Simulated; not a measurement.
## Single-point calculation of RbBr

System: RbBr (Fm-3m, 2 atoms in the cell).
Method: DFT, PBE, plane waves, PAW.

The structure was built on a prototype by a generator; it need not be a known phase.

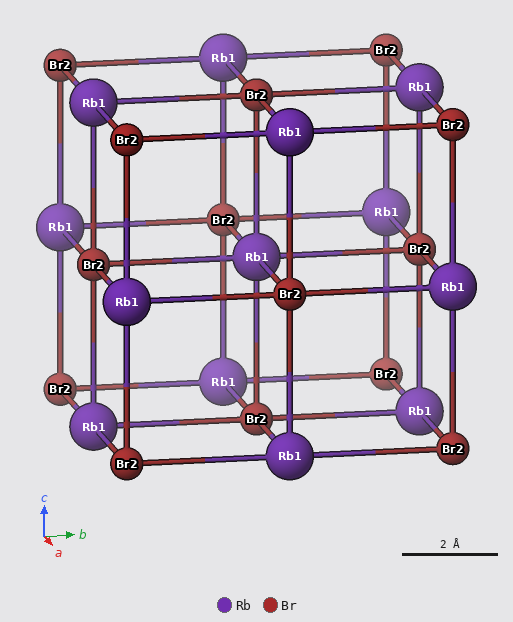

Figure 1. The structure (ball-and-stick view of the cell 4 times as large as that of the calculation, set on its symmetry axes, seen slightly off an axis; atoms are numbered from 1 in the order of the input). Near neighbours in the crystal (not all of them lie inside the picture): Rb has 6 Br at 3.51 Å; Br has 6 Rb at 3.51 Å.

### What the run reported

| quantity | value |
| --- | --- |
| outcome | refused by the program |
| space group (tolerance 0.01 Å) | Fm-3m (225) |
| hardware | 2 threads of Arm Neoverse V1, 24 GiB of memory available, shared host |

### Diagnosis

The input was spoiled on purpose: too few bands (`scf.n_extra_bands` and `scf.occupations`). Smearing needs empty bands above the Fermi level. The program refused the input: “inconsistent input (scf.n_extra_bands, scf.occupations.method): n_bands = 8 leaves no empty band above the 8 bands per channel that the deck's 16 electrons occupy, and the occupations search for the Fermi level (a smearing at a finite width, or tetrahedra): a level found among occupied bands alone can fill a metal as an insulator …”

### Input file
```yaml
crystal:
  lattice:
    - [0.0, 3.5083429181, 3.5083429181]
    - [3.5083429181, 0.0, 3.5083429181]
    - [3.5083429181, 3.5083429181, 0.0]
  atoms:
    - { symbol: Rb, position: [0.5, 0.5, 0.5] }
    - { symbol: Br, position: [0.0, 0.0, 0.0] }
basis:
  ecutwfc: 420
  ecutrho_ratio: 4
kpoints:
  mp_grid: { grid: [8, 8, 8] }
hamiltonian:
  xc: pbe
scf:
  occupations: { method: fermi_dirac, width: 0.3 }
  n_extra_bands: 0
  max_iter: 100
output:
  forces: true
  stress: true
```

Launched with:
```bash
dft run input.yaml --threads 2 --pin off --max-ram 2662MiB --backend cpu --events-out ev --progress --plain --runs-dir out
```

### What the program printed
```
Error: inconsistent input (scf.n_extra_bands, scf.occupations.method): n_bands = 8 leaves no empty band above the 8 bands per channel that the deck's 16 electrons occupy, and the occupations search for the Fermi level (a smearing at a finite width, or tetrahedra): a level found among occupied bands alone can fill a metal as an insulator; raise scf.n_extra_bands until at least 9 bands are solved (omitted, it auto-derives to 13) (see scf.n_extra_bands in the input reference)
```

The run behind this (2 atoms in its input) lasted 0.05 s of wall time on 2 threads of Arm Neoverse V1. The machine was shared, so the time is rough. The program was a development build.
